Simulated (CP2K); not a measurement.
# IPEA1-xTB run of CH7BSSi (SMILES B[SiH2]SC)

Aim: the vertical electron affinity of CH7BSSi at IPEA1-xTB, from 2 runs. 

Program for the calculation: CP2K 2026.2.

### 1 Starting point

CH7BSSi: 11 atoms, total charge 0, spin state singlet. As SMILES, `B[SiH2]SC`. The shape comes from a force field and isn't a relaxed structure.

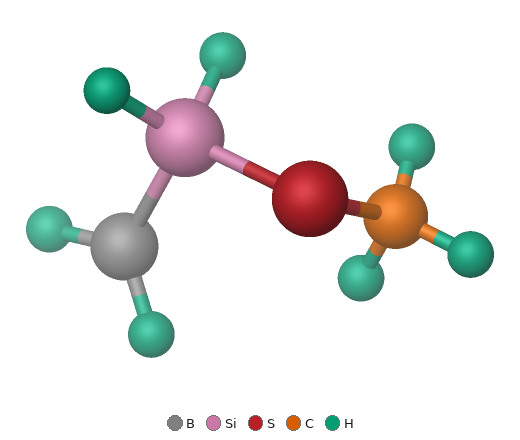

Viewed from a chosen angle; boron grey, silicon pink, sulfur red, carbon orange, hydrogen teal.

### 2 Energy and gradient at IPEA1-xTB

Contents of run.inp:

```
&GLOBAL
   PROJECT run
   RUN_TYPE ENERGY_FORCE
   PRINT_LEVEL MEDIUM
&END
&FORCE_EVAL
   METHOD QUICKSTEP
   &DFT
      CHARGE 0
      MULTIPLICITY 1
      ! Quickstep
      &QS
         METHOD XTB
         EPS_DEFAULT 1.0E-10
         &XTB
            GFN_TYPE TBLITE
            &TBLITE
               METHOD IPEA1
            &END
            CHECK_ATOMIC_CHARGES F
         &END
      &END
      ! isolated system
      &POISSON
         PERIODIC NONE
         POISSON_SOLVER ANALYTIC
      &END
      &SCF
         SCF_GUESS ATOMIC
         EPS_SCF 1.0E-06
         MAX_SCF 150
         ADDED_MOS 8
         &DIAGONALIZATION
            ALGORITHM STANDARD
         &END
         &MIXING
            METHOD DIRECT_P_MIXING
            ALPHA 0.4
         &END
         &SMEAR ON
            METHOD FERMI_DIRAC
            ELECTRONIC_TEMPERATURE [K] 300
         &END
      &END
      ! extra output
      &PRINT
         &MOMENTS
            PERIODIC F
            REFERENCE COM
            MAX_MOMENT 1
         &END
         &MO ON
            ENERGIES T
            OCCUPATION_NUMBERS T
            NDIGITS 6
            &EACH
               QS_SCF 0
            &END
            ADD_LAST NUMERIC
         &END
         &HIRSHFELD OFF
         &END
      &END
   &END
   &SUBSYS
      ! box in angstrom
      &CELL
         ABC [angstrom] 15.3 16.5 15.6
         PERIODIC NONE
      &END
      &COORD
         SCALED T
         B    0.43264379   0.59723939   0.48186538
         Si   0.54178758   0.55053636   0.45707692
         S    0.58654575   0.48740303   0.56792308
         C    0.51442810   0.40600909   0.55985897
         H    0.39357843   0.63740909   0.42635256
         H    0.39700980   0.59291818   0.54919231
         H    0.60642157   0.61489394   0.43460256
         H    0.53621242   0.49505152   0.38443590
         H    0.52124510   0.36259091   0.61556410
         H    0.51763725   0.37340303   0.49950641
         H    0.44141503   0.42939091   0.56711538
      &END
   &END
   ! extra output
   &PRINT
      &FORCES ON
      &END
   &END
&END
```

On the command line:

```bash
OMP_NUM_THREADS=1 cp2k.psmp -i run.inp > run.out 2>&1
```

The program printed:

```text
CP2K| version string:                                       CP2K version 2026.2
 CP2K| Input file name                                                   run.inp

[... 61 lines left out ...]
 xTB| tblite SCC mixer min weight:                                     1.000E+00
[... 151 lines left out ...]
  Step     Update method      Time    Convergence         Total energy    Change
[... 21 lines left out ...]
  Repulsive potential energy:                                   0.16791895030810
[... 2 lines left out ...]
  Non-self consistent dispersion energy:                       -0.00402608566737
[... 4 lines left out ...]
  Total energy:                                               -13.58736543138686
[... 13 lines left out ...]
 TB_DIPOLE| Ref. Point [Bohr]      15.51835018      15.91700750      15.22184518
[... 2 lines left out ...]
 TB_DIPOLE| Derivative [a.u.]       0.00000000       0.00000000       0.00000000
[... 55 lines left out ...]
 -------------------------------------------------------------------------------
```

Wall time 0.94 s (1 thread of Intel Xeon 6975P-C (Granite Rapids), shared host); peak memory 0.19 GiB.

### 3 The doublet anion, same level

Contents of gas.inp:

```
&GLOBAL
 PROJECT_NAME gas
 RUN_TYPE ENERGY_FORCE
 PRINT_LEVEL MEDIUM
&END GLOBAL

&FORCE_EVAL
 METHOD Quickstep
 &DFT
  CHARGE -1
  MULTIPLICITY 2
  UNRESTRICTED_KOHN_SHAM T
  &QS
   METHOD XTB
   EPS_DEFAULT 1.0E-10
   &XTB
    GFN_TYPE TBLITE
    &TBLITE
     METHOD IPEA1
    &END TBLITE
    CHECK_ATOMIC_CHARGES F
   &END XTB
  &END QS
  &POISSON
   PERIODIC NONE
   POISSON_SOLVER ANALYTIC
  &END POISSON
  &SCF
   SCF_GUESS ATOMIC
   EPS_SCF 1.0E-06
   MAX_SCF 150
   ADDED_MOS 4
   &DIAGONALIZATION
    ALGORITHM STANDARD
   &END DIAGONALIZATION
   &MIXING
    METHOD DIRECT_P_MIXING
    ALPHA 0.4
   &END MIXING
   &SMEAR ON
    METHOD FERMI_DIRAC
    ELECTRONIC_TEMPERATURE [K] 300
   &END SMEAR
  &END SCF
  &PRINT
   &MOMENTS
    PERIODIC F
    REFERENCE COM
    MAX_MOMENT 1
   &END MOMENTS
   &MO ON
    ENERGIES T
    OCCUPATION_NUMBERS T
    NDIGITS 6
    &EACH
     QS_SCF 0
    &END EACH
    ADD_LAST NUMERIC
   &END MO
   &HIRSHFELD OFF
   &END HIRSHFELD
  &END PRINT
 &END DFT
 &SUBSYS
  &CELL
   ABC [angstrom] 15.3 16.5 15.6
   PERIODIC NONE
  &END CELL
  &COORD
   SCALED T
   B    0.43264379   0.59723939   0.48186538
   Si   0.54178758   0.55053636   0.45707692
   S    0.58654575   0.48740303   0.56792308
   C    0.51442810   0.40600909   0.55985897
   H    0.39357843   0.63740909   0.42635256
   H    0.39700980   0.59291818   0.54919231
   H    0.60642157   0.61489394   0.43460256
   H    0.53621242   0.49505152   0.38443590
   H    0.52124510   0.36259091   0.61556410
   H    0.51763725   0.37340303   0.49950641
   H    0.44141503   0.42939091   0.56711538
  &END COORD
 &END SUBSYS
 &PRINT
  &FORCES ON
  &END FORCES
 &END PRINT
&END FORCE_EVAL
```

On the command line:

```bash
OMP_NUM_THREADS=1 cp2k.psmp -i gas.inp -o gas.out
```

The program printed:

```text
CP2K| version string:                                       CP2K version 2026.2
 CP2K| Input file name                                                   gas.inp

[... 61 lines left out ...]
 xTB| tblite SCC mixer min weight:                                     1.000E+00
[... 159 lines left out ...]
  Step     Update method      Time    Convergence         Total energy    Change
[... 17 lines left out ...]
  Repulsive potential energy:                                   0.16791895030810
[... 2 lines left out ...]
  Non-self consistent dispersion energy:                       -0.00402608566737
[... 4 lines left out ...]
  Total energy:                                               -13.84698461171000
[... 13 lines left out ...]
 TB_DIPOLE| Ref. Point [Bohr]      15.51835018      15.91700750      15.22184518
[... 2 lines left out ...]
 TB_DIPOLE| Derivative [a.u.]       0.00000000       0.00000000       0.00000000
[... 65 lines left out ...]
 -------------------------------------------------------------------------------
```

Run time: 0.9 s. Hardware: 1 thread of Intel Xeon 6975P-C (Granite Rapids), shared host; peak memory 0.19 GiB.

### 4 What came out

Level: IPEA1-xTB.

| quantity | value |
| --- | --- |
| singlet CH7BSSi: total energy | -13.58737 Eh |
| singlet CH7BSSi: dipole moment (from atomic charges alone) | 1.20 D |
| singlet CH7BSSi: HOMO energy | -11.55 eV |
| singlet CH7BSSi: LUMO energy | -9.67 eV |
| singlet CH7BSSi: HOMO–LUMO gap | 1.88 eV |
| singlet CH7BSSi: largest force on an atom | 5.450 eV/Å |
| doublet anion: total energy | -13.84698 Eh |
| doublet anion: HOMO energy (highest over α and β) | -4.50 eV |
| doublet anion: LUMO energy (lowest over α and β) | -3.98 eV |
| doublet anion: largest force on an atom | 5.316 eV/Å |
| vertical electron affinity (to the doublet anion) | 7.065 eV |

In words: At fixed nuclei the extra electron is bound by 7.06 eV (682 kJ/mol). The largest force (singlet CH7BSSi) is 5.45 eV/Å: the shape isn't a stationary point for this species at this level. xTB total energies overstate such differences by several eV unless an empirical shift is taken off; none is applied here.
